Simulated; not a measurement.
**MgO2: a trial structure relaxed**

Where does MgO2 go from the start given, tetragonal zirconia type (P4_2/nmc, No. 137)?

Method: DFT PBE, scalar-relativistic, plane waves, PAW.

2 further runs of the same task are left out: 2 set aside as unsound or not needed.

## Step 1: The starting structure

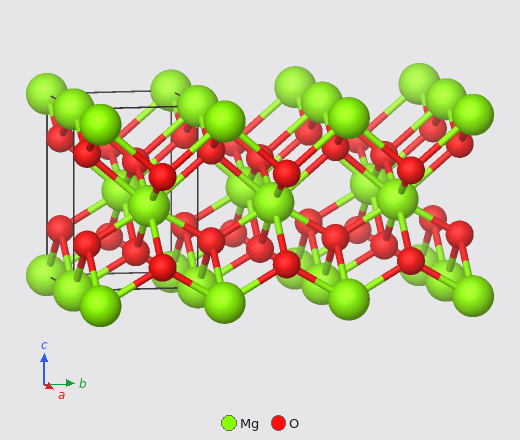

Start, viewed slightly off an axis; magnesium green, oxygen red. 2×3×1 cells are drawn. Atoms on the faces are drawn again on the opposite ones.

Structure file:

```cif
data_structure
_symmetry_space_group_name_H-M 'P 1'
_symmetry_Int_Tables_number 1
_cell_length_a 3.5516
_cell_length_b 3.5516
_cell_length_c 5.1129
_cell_angle_alpha 90.000
_cell_angle_beta 90.000
_cell_angle_gamma 90.000
_cell_volume 64.49
loop_
_atom_site_label
_atom_site_type_symbol
_atom_site_fract_x
_atom_site_fract_y
_atom_site_fract_z
_atom_site_occupancy
Mg1 Mg 0.00000 0.00000 0.00000 1
Mg2 Mg 0.50000 0.50000 0.50000 1
O1 O 0.00000 0.50000 0.20300 1
O2 O 0.00000 0.50000 0.70300 1
O3 O 0.50000 0.00000 0.29700 1
O4 O 0.50000 0.00000 0.79700 1
```

This is candidate A: tetragonal zirconia type (P4_2/nmc, No. 137).

## Step 2: Probe: one point at the start (candidate A)

input.yaml

```yaml
crystal:
  lattice:
    - [3.5515984582, 0.0, 0.0]
    - [0.0, 3.5515984582, 0.0]
    - [0.0, 0.0, 5.1129349068]
  atoms:
    - { symbol: Mg, position: [0.0, 0.0, 0.0] }
    - { symbol: Mg, position: [0.5, 0.5, 0.5] }
    - { symbol: O, position: [0.0, 0.5, 0.203] }
    - { symbol: O, position: [0.0, 0.5, 0.703] }
    - { symbol: O, position: [0.5, 0.0, 0.297] }
    - { symbol: O, position: [0.5, 0.0, 0.797] }
basis:
  ecutwfc: 420
kpoints:
  mp_grid: { grid: [6, 6, 4] }
hamiltonian:
  xc: pbe
scf:
  occupations: { method: gaussian, width: 0.1 }
  lower_state_search: "off"
output:
  forces: true
  stress: true
  eigenvalues: true
```

Launch:

```console
$ dft run input.yaml --threads 1 --pin off --max-ram 2560MiB --backend cpu --events-out ev --progress --plain --runs-dir out
```

Log, shortened:

```text
Warning: RAYON_NUM_THREADS=1 ignored (pool sized by the plan → 1); use --threads N
[...]
Pseudopotentials: kind: paw
Pseudopotential: Mg, paw, valence charge 10, recommended cutoff 420 eV (normal), Mg.paw
Pseudopotential: O, paw, valence charge 6, recommended cutoff 420 eV (normal), O.paw
Functional definition: PBE
[...]
Crystal: 6 atoms, lattice volume = 64.494 Å³
Basis set: ecut = 420 eV, 1253 PW (Γ), exchange–correlation on 48×48×72 points (8 copies of the dense FFT grid, shifted against one another)
Bands: 28, of which v1, the nominal top of the filled ones, is band 22 counted from 1 (21 counted from 0)
Symmetry: 16 space group operations
Space group: P42/nmc (ITA 137), of the structure as read, at distance tolerance 4.0e-5 Å
k-points: 30 of 144
[...]
SCF iter   1: F=—  HF=-6113.168027 eV  |F-HF|=—  |Δ(HF+E_count)|=         —  Δρ=8.57e-3  dr2=1.29e-2  ethr=1.77e-3  ⟨swp⟩=5.6  Hψ=3613  notcnv=0
[...]
SCF iter   6: F=-6113.164661 eV  HF=-6113.164661 eV  |F-HF|=2.65e-9  |Δ(HF+E_count)|=   2.63e-7  Δρ=7.49e-6  dr2=2.04e-8  ethr=2.27e-10  ⟨swp⟩=3.0  Hψ=3364  notcnv=0
[...]
SCF converged after 6 iterations
Free energy (F): -6113.164661 eV
[...]
E sigma→0 (E₀):  -6113.140587 eV
Entropy (-TS):   -0.048148 eV (-8.025 meV/atom)
Fermi energy:    4.595140 eV
[...]
--- Forces (eV/Å), atoms counted from 1 ---
  atom   1  Mg     0.00000000     0.00000000    -0.00000000
  atom   2  Mg     0.00000000     0.00000000     0.00000000
  atom   3  O      0.00000000     0.00000000     0.84144156
  atom   4  O      0.00000000     0.00000000     0.84144156
  atom   5  O      0.00000000     0.00000000    -0.84144156
  atom   6  O      0.00000000     0.00000000    -0.84144156
[...]
--- Stress (GPa, compression-positive) ---
       -0.831275       0.000000       0.000000
        0.000000      -0.831275       0.000000
        0.000000       0.000000      -5.683237
  P = ⅓ Tr σ = -2.4486 GPa (-24.486 kbar)
--- Band table (eV; the first three rows and the last of 30) ---
  k-point 0: bands = ["-67.7444", "-67.7436", "-34.5166", "-34.5024", "-34.5000", "-34.5000", "-34.4955", "-34.4955", "-13.1704", "-11.9679", "-11.1672", "-10.5301", "0.2250", "1.3992", "1.3992", "2.0700", "2.3796", "2.3796", "4.3803", "4.3803", "4.7476", "4.8461", "4.8461", "5.0562", [...]
[...]
```

Run time: 2.1 s. Hardware: 1 thread of Arm Neoverse V2, shared host; peak memory 0.3 GiB.

The probe gives pressure -2.4 GPa, largest force 0.84 eV/Å, gap on this mesh none (metal). Stress or forces are large, so a loose relaxation on a coarse mesh comes first.

## Step 3: Coarse relaxation (candidate A)

input.yaml

```yaml
crystal:
  lattice:
    - [3.5515984582, 0.0, 0.0]
    - [0.0, 3.5515984582, 0.0]
    - [0.0, 0.0, 5.1129349068]
  atoms:
    - { symbol: Mg, position: [0.0, 0.0, 0.0] }
    - { symbol: Mg, position: [0.5, 0.5, 0.5] }
    - { symbol: O, position: [0.0, 0.5, 0.203], spin: 1.02 }
    - { symbol: O, position: [0.0, 0.5, 0.703], spin: 1.02 }
    - { symbol: O, position: [0.5, 0.0, 0.297], spin: 1.02 }
    - { symbol: O, position: [0.5, 0.0, 0.797], spin: 1.02 }
basis:
  ecutwfc: 420
kpoints:
  mp_grid: { grid: [6, 6, 4] }
hamiltonian:
  xc: pbe
scf:
  occupations: { method: gaussian, width: 0.1 }
  lower_state_search: "off"
output:
  forces: true
  stress: true
  eigenvalues: true
  populations: true
magnetization:
  spin_polarized: true
relax:
  adjacent_minimum: "off"
  f_tol: 0.04
  max_steps: 70
  cell: { stress_tol: 0.4 }
```

Launch:

```console
$ dft run input.yaml --threads 1 --pin off --max-ram 2560MiB --backend cpu --events-out ev --progress --plain --runs-dir out
```

Log:

```text
Warning: RAYON_NUM_THREADS=1 ignored (pool sized by the plan → 1); use --threads N
Engine: dft, aarch64-unknown-linux-gnu
Pseudopotentials: kind: paw
Pseudopotential: Mg, paw, valence charge 10, recommended cutoff 420 eV (normal), Mg.paw
Pseudopotential: O, paw, valence charge 6, recommended cutoff 420 eV (normal), O.paw
Functional definition: PBE
  parameter kappa = 0.804
  parameter beta = 0.06672455060314922
  exchange = pbe_x(kappa = kappa, mu = beta*pi^2/3)
  correlation = pbe_c(beta = beta)
Crystal: 6 atoms, lattice volume = 64.494 Å³
Basis set: ecut = 420 eV, 1253 PW (Γ), exchange–correlation on 48×48×72 points (8 copies of the dense FFT grid, shifted against one another)
Bands: 31, of which v1, the nominal top of the filled ones, is band 22 counted from 1 (21 counted from 0)
Symmetry: 16 space group operations
Space group: P42/nmc (ITA 137), of the structure as read, at distance tolerance 4.0e-5 Å
Magnetic group: BNS 137.507 (UNI 1167), of the structure as read, at distance tolerance 4.0e-5 Å
k-points: 30 of 144
Non-local potential: Mg, projectors of the file, l = 0: 3, l = 1: 2, l = 2: 1
Non-local potential: O, projectors of the file, l = 0: 2, l = 1: 2, l = 2: 1
PAW form: soft (Blöchl's): semilocal exchange-correlation on the pseudo side does not see the compensation charge
PAW one-centre angular grid: Mg, 110 points (default); XC on 64 Gauss nodes
PAW one-centre angular grid: O, 110 points (default); XC on 64 Gauss nodes
Initial density: superposition of atomic densities (chi_scale 0.1, normalization cell, long waves kept (reshape's long-wave potential 0.00 eV rms))
Starting moments: Σ|m| = 4.08 μB on 4 of 6 sites
Initial wavefunctions: pseudopotential atomic-orbital guess
Functional: x = pbe(κ = 0.804, μ = 0.2195149727645171), c = pbe(β = 0.06672455060314922)
SCF iter   1: F=—  HF=-6114.568050 eV  |F-HF|=—  |Δ(HF+E_count)|=         —  Δρ=4.41e-2 (↑3.50e-2 ↓4.41e-2)  dr2=2.35e0  dr2_m=1.16e-1  M=4.000 μB ∫|m|=4.040 μB  β_m=1.00  ethr=3.10e-3  ⟨swp⟩=6.0  Hψ=8554  notcnv=0
preconditioner: auto → Resta (q_TF=auto, 2.560 Å⁻¹)  ε∞=3.5  [insulator: Δε(μ)=0.122 eV  Ē_g=15.620 eV  σ=0.100 eV  W_gap=0.59  n_scr=20 (ndim 8)  ℏωp=24.5 eV  f_vac=0.000  D(μ)=1.40/eV (n_scr^D=6)  ε∞_Penn≈3.5]
spin=Collinear: Resta preconditioning applied to the charge; magnetization (m = ρ↑ − ρ↓) channel mixes plain (no charge-response kernel on spin).
SCF iter   2: F=—  HF=-6114.125983 eV  |F-HF|=—  |Δ(HF+E_count)|=   4.42e-1  Δρ=2.66e-2 (↑2.47e-2 ↓2.66e-2)  dr2=1.18e0  dr2_m=8.13e-3  M=4.000 μB ∫|m|=4.085 μB  β_m=1.00  ethr=3.10e-3  ⟨swp⟩=2.0  Hψ=2656  notcnv=0  defer=187
preconditioner: auto → Kerker (q_TF=auto, 2.560 Å⁻¹)  [metal: Δε(μ)=0.066 eV  Ē_g=15.802 eV  σ=0.100 eV  W_gap=0.34  n_scr=20 (ndim 8)  ℏωp=24.5 eV  f_vac=0.000  D(μ)=1.37/eV (n_scr^D=6)]
spin=Collinear: Kerker preconditioning applied to the charge; magnetization (m = ρ↑ − ρ↓) channel mixes plain (no charge-response kernel on spin).
SCF iter   3: F=—  HF=-6113.810639 eV  |F-HF|=—  |Δ(HF+E_count)|=   3.15e-1  Δρ=7.77e-3 (↑7.77e-3 ↓6.22e-3)  dr2=1.14e-1  dr2_m=1.15e-3  M=4.000 μB ∫|m|=4.095 μB  β_m=1.00  ethr=2.69e-3  ⟨swp⟩=3.1  Hψ=3444  notcnv=0  defer=190
SCF iter   4: F=—  HF=-6113.808603 eV  |F-HF|=—  |Δ(HF+E_count)|=   2.04e-3  Δρ=3.29e-3 (↑3.29e-3 ↓3.21e-3)  dr2=2.31e-2  dr2_m=2.36e-4  M=4.000 μB ∫|m|=4.097 μB  β_m=1.00  ethr=2.59e-4  ⟨swp⟩=2.6  Hψ=3157  notcnv=0  defer=188
SCF iter   5: F=—  HF=-6113.819961 eV  |F-HF|=—  |Δ(HF+E_count)|=   1.14e-2  Δρ=2.20e-3 (↑2.05e-3 ↓2.20e-3)  dr2=6.36e-3  dr2_m=2.49e-5  M=4.000 μB ∫|m|=4.098 μB  β_m=1.00  ethr=5.25e-5  ⟨swp⟩=2.0  Hψ=3342  notcnv=0  defer=188
SCF iter   6: F=—  HF=-6113.831435 eV  |F-HF|=—  |Δ(HF+E_count)|=   1.15e-2  Δρ=7.54e-4 (↑6.81e-4 ↓7.54e-4)  dr2=6.35e-4  dr2_m=1.30e-5  M=4.000 μB ∫|m|=4.098 μB  β_m=0.30  ethr=1.45e-5  ⟨swp⟩=2.1  Hψ=2528  notcnv=0  defer=188
Mixer restart at iter 6: flushing history
spin-set hold released at iteration 6 (site moments contracting): the magnetisation degrees of freedom join the quasi-Newton model from the next iteration; the mixer history was flushed
SCF iter   7: F=—  HF=-6113.834912 eV  |F-HF|=—  |Δ(HF+E_count)|=   3.48e-3  Δρ=6.07e-4 (↑5.22e-4 ↓6.07e-4)  dr2=4.51e-4  dr2_m=1.60e-5  M=4.000 μB ∫|m|=4.099 μB  β_m=0.65  ethr=1.44e-6  ⟨swp⟩=2.3  Hψ=3032  notcnv=0  defer=188
SCF iter   8: F=—  HF=-6113.838960 eV  |F-HF|=—  |Δ(HF+E_count)|=   4.05e-3  Δρ=2.21e-4 (↑1.56e-4 ↓2.21e-4)  dr2=7.24e-5  dr2_m=7.40e-6  M=4.000 μB ∫|m|=4.101 μB  β_m=0.77  ethr=1.02e-6  ⟨swp⟩=2.0  Hψ=2996  notcnv=0  defer=188
SCF iter   9: F=—  HF=-6113.838568 eV  |F-HF|=—  |Δ(HF+E_count)|=   3.92e-4  Δρ=8.50e-5 (↑7.70e-5 ↓8.50e-5)  dr2=2.29e-5  dr2_m=4.99e-7  M=4.000 μB ∫|m|=4.102 μB  β_m=0.88  ethr=1.65e-7  ⟨swp⟩=2.1  Hψ=2294  notcnv=0  defer=188
SCF iter  10: F=—  HF=-6113.838616 eV  |F-HF|=—  |Δ(HF+E_count)|=   4.81e-5  Δρ=2.96e-5 (↑2.85e-5 ↓2.96e-5)  dr2=1.88e-6  dr2_m=1.66e-7  M=4.000 μB ∫|m|=4.102 μB  β_m=0.94  ethr=5.21e-8  ⟨swp⟩=2.0  Hψ=2392  notcnv=0  defer=188
SCF iter  11: F=—  HF=-6113.838618 eV  |F-HF|=—  |Δ(HF+E_count)|=   1.95e-6  Δρ=1.26e-5 (↑1.08e-5 ↓1.26e-5)  dr2=2.64e-7  dr2_m=4.32e-9  M=4.000 μB ∫|m|=4.102 μB  β_m=0.88  ethr=4.28e-9  ⟨swp⟩=2.1  Hψ=2388  notcnv=0  defer=188
SCF iter  12: F=-6113.838618 eV  HF=-6113.838618 eV  |F-HF|=5.44e-9  |Δ(HF+E_count)|=   3.13e-8  Δρ=1.93e-6 (↑1.54e-6 ↓1.93e-6)  dr2=4.95e-9  dr2_m=1.96e-10  M=4.000 μB ∫|m|=4.102 μB  ethr=2.27e-10  ⟨swp⟩=10.1  Hψ=8439  notcnv=0
SCF 1 converged in 12 iterations: F = -6113.838618 eV  dr2 = 4.95e-9
relax step   1: F+E_penalty+E_count = -6113.83861754 eV  Δ(F+E_penalty+E_count) = +0.000e0 eV  max|allowed force component| = 4.200e-1 eV/Å  Δτ_max = 0.0000 Å  P = +0.212 GPa  Ω = 64.494 Å³  (12 SCF iters, dr2 threshold 1.00e-7 eV, accepted)
[... from here on, the SCF cycles and remarks between the steps are left out ...]
relax step   2: F+E_penalty+E_count = -6113.90657765 eV  Δ(F+E_penalty+E_count) = -6.796e-2 eV  max|allowed force component| = 3.600e-1 eV/Å  Δτ_max = 0.0257 Å  P = +0.416 GPa  Ω = 63.977 Å³  energy of the carried Pulay correction = +2.393e-3 eV  (7 SCF iters, dr2 threshold 6.00e-7 eV, accepted)
relax step   3: F+E_penalty+E_count = -6114.01828137 eV  Δ(F+E_penalty+E_count) = -1.117e-1 eV  max|allowed force component| = 1.755e-1 eV/Å  Δτ_max = 0.1105 Å  P = -1.432 GPa  Ω = 63.885 Å³  energy of the carried Pulay correction = +2.820e-3 eV  (6 SCF iters, dr2 threshold 6.00e-7 eV, accepted)
relax step   4: F+E_penalty+E_count = -6114.02286757 eV  Δ(F+E_penalty+E_count) = -4.586e-3 eV  max|allowed force component| = 7.350e-2 eV/Å  Δτ_max = 0.1355 Å  P = +5.929 GPa  Ω = 59.827 Å³  energy of the carried Pulay correction = +2.233e-2 eV  (9 SCF iters, dr2 threshold 6.00e-7 eV, rejected (line search))
relax step   5: F+E_penalty+E_count = -6114.04931830 eV  Δ(F+E_penalty+E_count) = -3.104e-2 eV  max|allowed force component| = 8.572e-2 eV/Å  Δτ_max = 0.0502 Å  P = -1.306 GPa  Ω = 63.858 Å³  energy of the carried Pulay correction = +2.946e-3 eV  (11 SCF iters, accepted)
relax step   6: F+E_penalty+E_count = -6114.06664155 eV  Δ(F+E_penalty+E_count) = -1.732e-2 eV  max|allowed force component| = 6.293e-3 eV/Å  Δτ_max = 0.0503 Å  P = +0.509 GPa  Ω = 62.769 Å³  energy of the carried Pulay correction = +8.062e-3 eV  (6 SCF iters, dr2 threshold 6.00e-7 eV, accepted)
relax step   7: F+E_penalty+E_count = -6114.06583459 eV  Δ(F+E_penalty+E_count) = +8.070e-4 eV  max|allowed force component| = 6.582e-4 eV/Å  Δτ_max = 0.0032 Å  P = -0.004 GPa  Ω = 63.040 Å³  energy of the carried Pulay correction = +6.779e-3 eV  (4 SCF iters, dr2 threshold 6.00e-7 eV, accepted)
relax step   8: F+E_penalty+E_count = -6114.06197801 eV  Δ(F+E_penalty+E_count) = +3.857e-3 eV  max|allowed force component| = 5.947e-4 eV/Å  Δτ_max = 0.0000 Å  P = -0.141 GPa  Ω = 63.040 Å³  stress off target by 3.92e-1 GPa  SCF on the basis re-selected at this cell (its energy is not comparable with the rows above)  (5 SCF iters)
basis re-selected at this cell: Δ(F+E_penalty+E_count) = +3.857e-3 eV, ΔP = -0.137 GPa vs the last step (what re-selecting the basis moved, of the pressure what is left beyond the Pulay correction that the steps carried, after the strain that the cell walked since its last selection, with what the two solves' SCF thresholds leave and, on support functions, any second-order correction that the steps lacked; it is no measure of the basis error at this ecutwfc). This SCF's stress stands 3.92e-1 GPa from its target on what of the cell is left free (relax.cell.stress_tol is 4.00e-1 GPa) and its largest allowed force component is 5.95e-4 eV/Å (relax.f_tol is 4.00e-2 eV/Å): within both
SCF converged after 5 iterations
Magnetization: 3.9657 μB (23.9828 up, 20.0172 down)
Absolute magnetization: 4.0762 μB (∫|ρ↑−ρ↓|, with the PAW one-centre terms)
Spin contamination: 0.0177 ħ² per cell (⟨S²⟩ above its minimum at these occupations)
Per-site moments (μB) at R_I (Å): [(-0.0028512586978033556, 0.8957359942289563), (-0.0028512586978032333, 0.8957359942289567), (0.9520763747206319, 0.8957359942289567), (0.9520763747206327, 0.8957359942289569), (0.952076374720632, 0.8957359942289567), (0.9520763747206327, 0.8957359942289563)]
Free energy (F): -6114.061978 eV
Harris-Foulkes:  -6114.061978 eV  (|F-HF|=3.72e-9)
Internal energy: -6114.052909 eV  (E = F + TS)
E sigma→0 (E₀):  -6114.057444 eV
Entropy (-TS):   -0.009069 eV (-1.511 meV/atom)
Fermi energy:    5.125200 eV
--- Per-component energies (eV) ---
  E_band       = -715.413329
  E_kinetic    = 842.858388
  E_local      = -4168.575180  (includes V_loc(G=0)·N_el)
  E_nonlocal   = 385.233490
  E_hartree    = 1434.408806
  E_xc         = -350.626074
  E_vxc        = -447.892132  (∫ρ·V_xc dr)
  E_paw        = -1214.601449  (= ΣΔE_a)
  E_vpaw       = -195.866998  (= ΣTr[D̂ρ^β])
  E_aug_tail   = 0.009348  (compensation charges beyond the density's cutoff)
  E_ewald      = -3042.760238
  E_smearing   = -0.009069  (= −TS)
  E_closure    = -0.000000  (closes the sum)
  Σ components = -6114.061978   (vs F -6114.061978, Δ=0.00e0)
--- Forces (eV/Å), atoms counted from 1 ---
  atom   1  Mg    -0.00000000     0.00000000     0.00000000
  atom   2  Mg     0.00000000     0.00000000    -0.00000000
  atom   3  O     -0.00000000     0.00000000     0.00059472
  atom   4  O      0.00000000     0.00000000     0.00059472
  atom   5  O      0.00000000     0.00000000    -0.00059472
  atom   6  O     -0.00000000     0.00000000    -0.00059472
  max |Σ_I F_I| component: 1.73e-18 eV/Å
--- Stress (GPa, compression-positive) ---
       -0.016133      -0.000000      -0.000000
       -0.000000      -0.016133      -0.000000
       -0.000000      -0.000000      -0.391660
  P = ⅓ Tr σ = -0.1413 GPa (-1.413 kbar)
--- Band table (eV; the first three rows and the last of 60) ---
  k-point 0 ↑: bands = ["-67.5487", "-67.5476", "-34.3189", "-34.3054", "-34.3054", "-34.3022", "-34.2996", "-34.2996", "-13.6408", "-12.3343", "-11.6838", "-10.7192", "-0.4277", "0.9888", "0.9888", "1.6691", "1.9311", "1.9311", "4.1267", "4.1267", "4.4065", "4.5854", "4.5854", "5.1421", "11.7972", "14.4720", "17.1853", "17.8905", "18.0128", "18.0128", "18.0449"]
[... 3 lines left out ...]
--- Relaxed structure (7 steps of the walk, 6 accepted, 1 SCFs on fresh bases) ---
  F+E_penalty+E_count = -6114.06197801 eV   max|allowed force component| = 5.947e-4 eV/Å   (the final SCF, on the basis selected at the relaxed cell)
  cell:  # Å, volume = 63.0403 Å³
    - [3.579305211794916, 1.2792427000884148e-34, 0.0]
    - [-1.2366012767521343e-33, 3.579305211794916, 0.0]
    - [0.0, 0.0, 4.920633692916724]
  atoms:
    - { symbol: Mg, position: [-4.108517159229386e-36, 4.4483193302934696e-36, -3.3928135358611635e-19] }
    - { symbol: Mg, position: [0.5, 0.5, 0.5000000000000001] }
    - { symbol: O, position: [-6.680863724336589e-35, 0.5, 0.24993262095647037] }
    - { symbol: O, position: [1.1115061405962464e-34, 0.5, 0.7499326209564706] }
    - { symbol: O, position: [0.5, 3.240918369213813e-35, 0.25006737904352977] }
    - { symbol: O, position: [0.5, -3.834027613252943e-35, 0.7500673790435299] }
--- Löwdin populations: 6 sites ---
  site symbol       q [e]    m [muB]
     0     Mg      8.4070    -0.0331
     1     Mg      8.4070    -0.0331
     2      O      6.7481     1.0189
     3      O      6.7481     1.0189
     4      O      6.7481     1.0189
     5      O      6.7481     1.0189
  spilling = 0.004402 (of n_electrons = 44.000000)
```

Run time: 48 s. Hardware: 1 thread of Arm Neoverse V2, shared host; peak memory 0.28 GiB.

The steps of the relaxation:

```
step  E - E(step 1) (eV/cell)  largest force component (eV/Å)  pressure (GPa)  volume (Å³)
   1                   0.0000                          0.4200            0.21        64.49
   2                  -0.0680                          0.3600            0.42        63.98
   3                  -0.1797                          0.1755           -1.43        63.89
   4                  -0.1843                          0.0735            5.93        59.83
   5                  -0.2107                          0.0857           -1.31        63.86
   6                  -0.2280                          0.0063            0.51        62.77
   7                  -0.2272                          0.0007            0.00        63.04
   8                  -0.2234                          0.0006           -0.14        63.04
```

Step 1 is the start. Step 8 repeats the geometry before it on a plane-wave basis chosen anew for that cell, so its energy need not be comparable with the rows above. Step 4 was tried and not accepted. The walk judges its steps with a correction for the finite basis (Pulay term) that this column leaves out, so accepted steps can climb here and lower ones be refused.

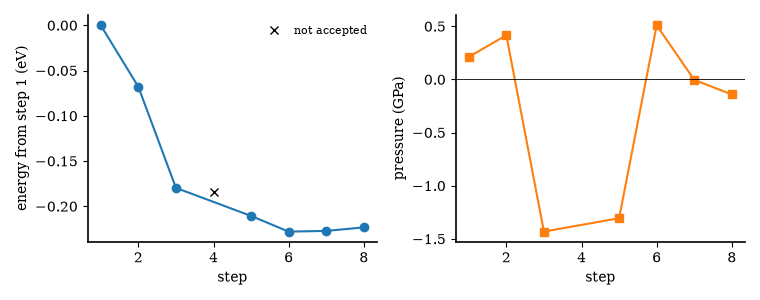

Energy and pressure along the relaxation.

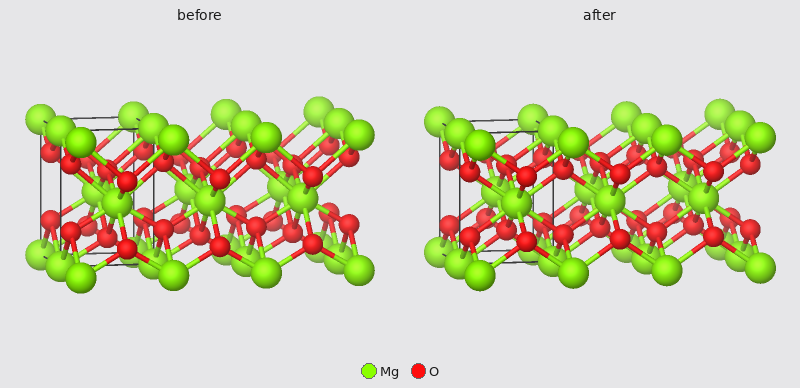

The structure before (left) and after (right) the relaxation, drawn at the same scale.

|  | before | after | change |
| --- | --- | --- | --- |
| a (Å) | 3.552 | 3.579 | +0.8 % |
| b (Å) | 3.552 | 3.579 | +0.8 % |
| c (Å) | 5.113 | 4.921 | -3.8 % |
| volume (Å³/atom) | 10.75 | 10.51 | -2.3 % |
| shortest distance (Å) | 2.057 | 2.171 | +5.6 % |
| space group (0.01 Å) | P4_2/nmc | I4/mmm | changed |

Site by site:

```csv
atom,moment in the atom's sphere (μB),Löwdin electrons
Mg1,0.00,8.41
Mg2,0.00,8.41
O3,0.95,6.75
O4,0.95,6.75
O5,0.95,6.75
O6,0.95,6.75
```

The Löwdin counts miss 0.19 of the 44 electrons, which the atomic orbitals do not span, so they are no charges.

(Continued in part 2 of 2.)
